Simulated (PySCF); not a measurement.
Run report: C2H10Ge2, excited-state calculation

System: C2H10Ge2.
Method: TDDFT PBE0/def2-SVPD, vertical, gas phase, core orbitals frozen in the response (PySCF 2.14.0).

The geometry comes from this level: GFN2-xTB.

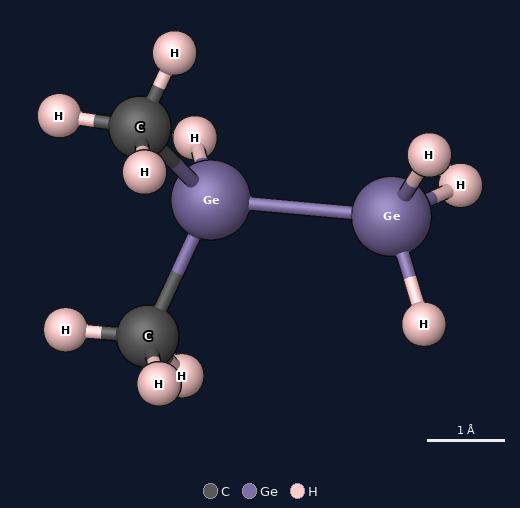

Fig. 1: The structure (ball-and-stick view, seen at a tilt). Sticks mark near contacts.

**Input file**
```
{"job": {"kind": "uv", "xc": "PBE0", "basis": "def2-SVPD", "nstates": 6, "ntriplets": 2}, "charge": 0, "multiplicity": 1}
C     -1.384918    -1.376017     0.005371
Ge    -0.196662     0.110522    -0.533925
C     -0.757261     1.776635     0.374530
Ge     2.095207    -0.425438    -0.064314
H     -1.141123    -2.288261    -0.532866
H     -2.426289    -1.134592    -0.189135
H     -1.275675    -1.572830     1.069447
H     -0.364207     0.321232    -2.031436
H     -1.772516     2.046231     0.097017
H     -0.103864     2.605533     0.115821
H     -0.724219     1.645434     1.453490
H      2.938781    -0.758609    -1.258612
H      2.255586    -1.614991     0.839346
H      2.856482     0.664677     0.633099
```

The first line tells a small driver script what to run in PySCF; the rest is the geometry in Å.

Launch command:
```bash
OMP_NUM_THREADS=1 python <driver script> task.json out
```

**What the program printed**
```
coarse grid: 49912 points
cycle   1  E = -4234.9823502153  dE = -1.241e+00  |g| = 6.007e-01  |ddm| = 4.206e+00
cycle   2  E = -4234.9572335651  dE =  2.512e-02  |g| = 6.910e-01  |ddm| = 1.084e+00
cycle   3  E = -4235.0394569424  dE = -8.222e-02  |g| = 3.134e-02  |ddm| = 6.862e-01
cycle   4  E = -4235.0397596906  dE = -3.027e-04  |g| = 1.159e-02  |ddm| = 6.518e-02
cycle   5  E = -4235.0397954418  dE = -3.575e-05  |g| = 2.614e-03  |ddm| = 1.677e-02
cycle   6  E = -4235.0397968055  dE = -1.364e-06  |g| = 4.828e-04  |ddm| = 4.133e-03
final grid: 102216 points
cycle   7  E = -4235.0397726604  dE = -5.588e-08  |g| = 4.829e-04  |ddm| = 4.514e-03
cycle   8  E = -4235.0397726519  dE =  8.500e-09  |g| = 5.466e-04  |ddm| = 1.345e-03
cycle   9  E = -4235.0397727201  dE = -6.820e-08  |g| = 3.486e-05  |ddm| = 6.696e-04
cycle  10  E = -4235.0397727205  dE = -3.693e-10  |g| = 4.972e-06  |ddm| = 5.982e-05
```

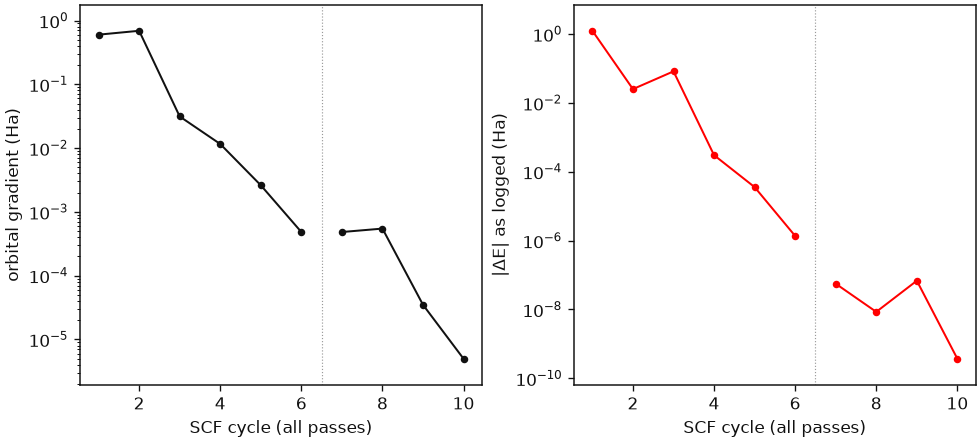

Fig. 2: Convergence of the self-consistent field: orbital gradient and size of the energy change against the SCF cycle. The dotted line marks the change from a coarse to the final integration grid. The first 6 cycles use a coarse grid, the final grid takes over at cycle 7, and the field converges after 10 cycles in all.

```
converged SCF energy = -4235.0397727205

Static polarisability (au): isotropic 90.919, principal 78.750 89.473 104.535

Singlet excitations
state   eV       nm        f      main configurations
  1   7.0763    175.2   0.02841   H->L 0.95
  2   7.1028    174.6   0.03640   H->L+1 0.95
  3   7.4112    167.3   0.13751   H->L+2 0.65, H->L+3 0.32
  4   7.6217    162.7   0.19434   H->L+3 0.52, H->L+2 0.27, H-1->L+1 0.08
  5   7.6457    162.2   0.03724   H-1->L 0.81
  6   7.8757    157.4   0.05125   H-2->L+1 0.67, H-1->L+1 0.13, H-1->L+3 0.08

Triplet excitations (Tamm-Dancoff, eV): 6.4285 6.4494
```

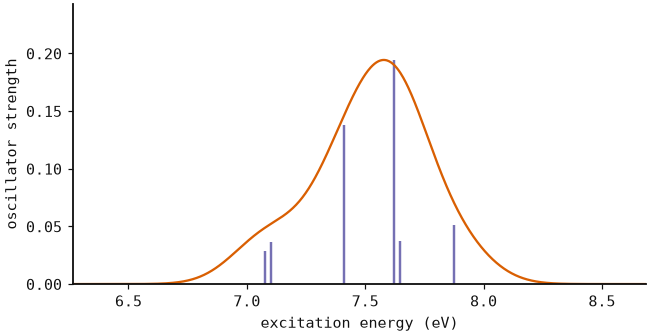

Fig. 3: Computed excitations as sticks (degenerate states added up, dark ones marked on the axis), with a Gaussian envelope of 0.35 eV full width at half maximum, scaled to the tallest. Of the 6 states the lowest lies at 7.08 eV (f = 0.028); the strongest line is at 7.62 eV, or 163 nm (f = 0.194).

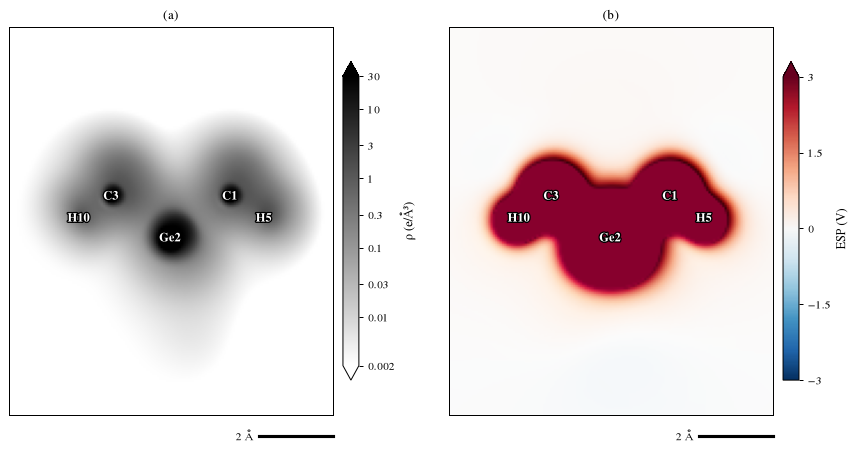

Fig. 4: (a) electron density; (b) electrostatic potential on the plane of atoms C1, Ge2 and C3. Atoms in the plane: C, Ge and H. C–Ge (1.98 Å): ρ is about 0.84 e/Å³ halfway. C–H (1.09 Å): ρ at the midpoint is about 1.9 e/Å³. The potential has no marked negative region in this plane.

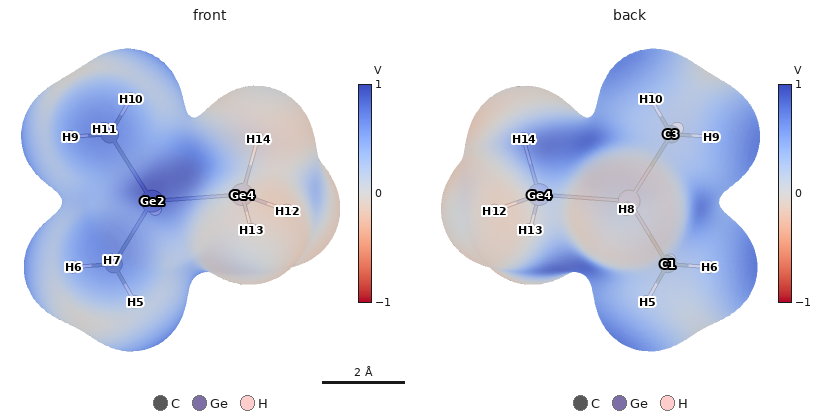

Fig. 5: The electrostatic potential painted on the density surface at 0.002 e/bohr³, seen face on and from behind; the colour scale runs from red (negative) to blue (positive).

**Summary**

| quantity | value |
| --- | --- |
| outcome | converged |
| total energy | −4235.039773 hartree |
| HOMO | −7.91 eV |
| LUMO | 0.27 eV |
| dipole moment | 1.11 D |
| mean polarisability | 90.92 a.u. |
| lowest singlet excitation | 7.08 eV |
| hardware | 1 CPU thread, shared host |
| wall time | 28 s |
| peak memory | 0.78 GiB |

Spin–orbit coupling is left out, which matters for the heavy atoms.

Hardware: one thread of Arm Neoverse V2. The machine was shared with other jobs.
